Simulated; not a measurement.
**Two runs on C$_{3}$H$_{9}$BO**

System: C$_{3}$H$_{9}$BO, SMILES CBCCO.
Method of run A: RKS wB97M-V/def2-SVP.

The geometry comes from this level: PBE0-D4/def2-TZVP. Text and figures count atoms from 1; the logs count them from 0 in places.

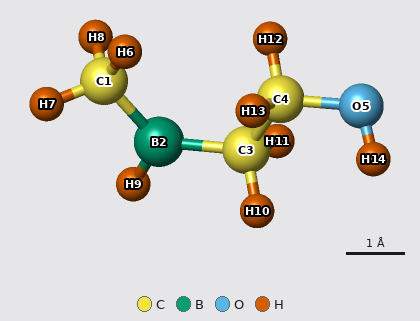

The structure (ball-and-stick view, seen at a tilt; atoms are numbered from 1 in the order of the input). Bond lengths as drawn: B–C 1.56 Å, B–H 1.20 Å, C–C 1.51 Å, C–H 1.09 to 1.10 Å, C–O 1.41 Å and H–O 0.96 Å.

The input, run A:
```yaml
crystal:
  periodic: [false, false, false]
  atoms:
    - {symbol: C, position_ang: [-1.670838, -0.896901, 0.622875]}
    - {symbol: B, position_ang: [-0.124870, -1.075267, 0.688084]}
    - {symbol: C, position_ang: [0.923244, -0.141116, 0.001395]}
    - {symbol: C, position_ang: [0.425170, 1.099732, -0.709075]}
    - {symbol: O, position_ang: [1.438226, 1.799235, -1.405132]}
    - {symbol: H, position_ang: [-2.030840, 0.075174, 0.281663]}
    - {symbol: H, position_ang: [-2.161729, -1.159261, 1.564308]}
    - {symbol: H, position_ang: [-2.031051, -1.648227, -0.097595]}
    - {symbol: H, position_ang: [0.307239, -2.035948, 1.270226]}
    - {symbol: H, position_ang: [1.672124, 0.126058, 0.764493]}
    - {symbol: H, position_ang: [1.491527, -0.767089, -0.704550]}
    - {symbol: H, position_ang: [-0.313386, 0.830947, -1.468569]}
    - {symbol: H, position_ang: [-0.081738, 1.764734, 0.005197]}
    - {symbol: H, position_ang: [2.143925, 1.998629, -0.784619]}
basis:
  gaussian: {orbitals: def2-SVP}
hamiltonian: {xc: {name: wB97M-V}}
output: {orbitals: {seedname: orbitals}}
```

Hardware: 4 threads of Oxide Virtual Turin-like, 27 GiB of memory available, shared host.

Output (run A):
```
Functional definition: wB97M-V
  parameter omega = 0.3/bohr
  parameter cx = 0.15
  parameter cx01 = 1.007
  parameter cx10 = 0.259
  parameter css00 = 0.443
  parameter css04 = -1.437
  parameter css10 = -4.535
  parameter css20 = -3.390
  parameter css43 = 4.278
  parameter cos00 = 1.000
  parameter cos10 = 1.358
  parameter cos20 = 2.924
  parameter cos21 = -8.812
  parameter cos60 = -1.390
  parameter cos61 = 9.142
  parameter b = 6.0
  parameter c = 0.01
  gx(w, u) = 1 - cx + cx01*u + cx10*w
  gss(w, u) = css00 + css04*u^4 + css10*w + css20*w^2 + css43*w^4*u^3
  gos(w, u) = cos00 + cos10*w + (cos20 + cos21*u)*w^2 + (cos60 + cos61*u)*w^6
  exchange = spin_sum(e_x_unif_sr(omega)*gx(b97_w, b97_u_x)) + cx*exact_x_sr(omega) + exact_x_lr(omega)
  correlation = spin_sum(e_c_pw_mod_same_spin*gss(b97_w, b97_u_same))
      + integral(e_c_pw_mod_opposite_spin*gos(b97_w_opposite, b97_u_opposite)) + vv10(b, c)
1293 factors; their error is unknown
338 factors; integrals over basis functions are off by at most 1.1e-5 eV
mean field evaluation 1: about -5968.0143 eV, gradient 4.8e1 eV
mean field evaluation 2: about -5970.3561 eV, gradient 3.8e1 eV
mean field evaluation 4: about -5973.1371 eV, gradient 1.8e0 eV
mean field evaluation 8: about -5973.1462 eV, gradient 5.1e-2 eV
mean field evaluation 16: about -5973.1186 eV, gradient 3.9e-5 eV
mean field -5973.11864089 eV, -219.5080613273 hartree, gradient 3.9e-5 eV, S^2 0.000000; 0 other end points of the search recorded, 0 dependent functions left out
reference -5973.11868442 eV, -219.5080629274 hartree; 20, 20 occupied and 95, 95 virtual orbitals, 1293 factors
Total energy: -5973.11868442 eV, -219.5080629274 hartree
```

Run B used a changed input.

The two runs side by side:

```csv
quantity,run A,run B
outcome,converged,converged
total energy (hartree),−219.508063,−219.784055
HOMO (eV),−9.84,−10.13
LUMO (eV),1.34,1.03
basis functions,115,555
wall time (shared host),3.2 s,16 s
```

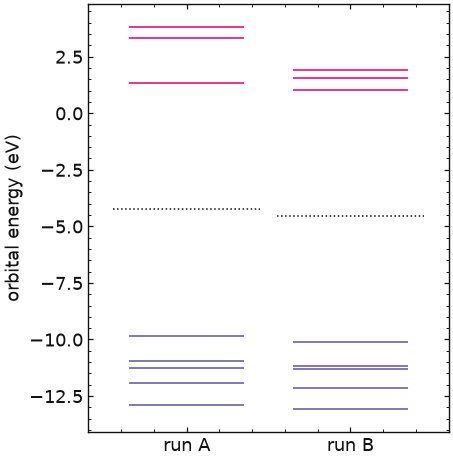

The five highest filled and three lowest empty orbital energies of the two runs; the dotted lines part filled from empty levels. The HOMO–LUMO gap is 11.18 eV in run A and 11.16 eV in run B.

Which change of the input explains these differences?

The change (lines with − go, lines with + come):
```diff
-  gaussian: {orbitals: def2-SVP}
+  gaussian: {orbitals: "def2-QZVPP.json"}
```

The total energy of run B is 173.2 kcal/mol lower, which measures the change of settings and not a stability. The HOMO goes from −9.84 to −10.13 eV. The LUMO goes from 1.34 to 1.03 eV. The basis functions go from 115 to 555. On the same kind of shared host run B took about 5.1 times as long.

Output (run B):
```
Functional definition: wB97M-V
  parameter omega = 0.3/bohr
  parameter cx = 0.15
  parameter cx01 = 1.007
  parameter cx10 = 0.259
  parameter css00 = 0.443
  parameter css04 = -1.437
  parameter css10 = -4.535
  parameter css20 = -3.390
  parameter css43 = 4.278
  parameter cos00 = 1.000
  parameter cos10 = 1.358
  parameter cos20 = 2.924
  parameter cos21 = -8.812
  parameter cos60 = -1.390
  parameter cos61 = 9.142
  parameter b = 6.0
  parameter c = 0.01
  gx(w, u) = 1 - cx + cx01*u + cx10*w
  gss(w, u) = css00 + css04*u^4 + css10*w + css20*w^2 + css43*w^4*u^3
  gos(w, u) = cos00 + cos10*w + (cos20 + cos21*u)*w^2 + (cos60 + cos61*u)*w^6
  exchange = spin_sum(e_x_unif_sr(omega)*gx(b97_w, b97_u_x)) + cx*exact_x_sr(omega) + exact_x_lr(omega)
  correlation = spin_sum(e_c_pw_mod_same_spin*gss(b97_w, b97_u_same))
      + integral(e_c_pw_mod_opposite_spin*gos(b97_w_opposite, b97_u_opposite)) + vv10(b, c)
1466 factors; their error is unknown
452 factors; integrals over basis functions are off by at most 8.5e-6 eV
mean field evaluation 1: about -5972.9056 eV, gradient 6.1e1 eV
mean field evaluation 2: about -5975.8541 eV, gradient 5.1e1 eV
mean field evaluation 4: about -5980.6212 eV, gradient 2.7e0 eV
mean field evaluation 8: about -5980.6372 eV, gradient 1.1e-1 eV
mean field evaluation 16: about -5980.6287 eV, gradient 1.1e-4 eV
mean field -5980.62873212 eV, -219.7840520897 hartree, gradient 2.5e-5 eV, S^2 0.000000; 0 other end points of the search recorded, 0 dependent functions left out
reference -5980.62880024 eV, -219.7840545930 hartree; 20, 20 occupied and 535, 535 virtual orbitals, 1466 factors
Total energy: -5980.62880024 eV, -219.7840545930 hartree
```
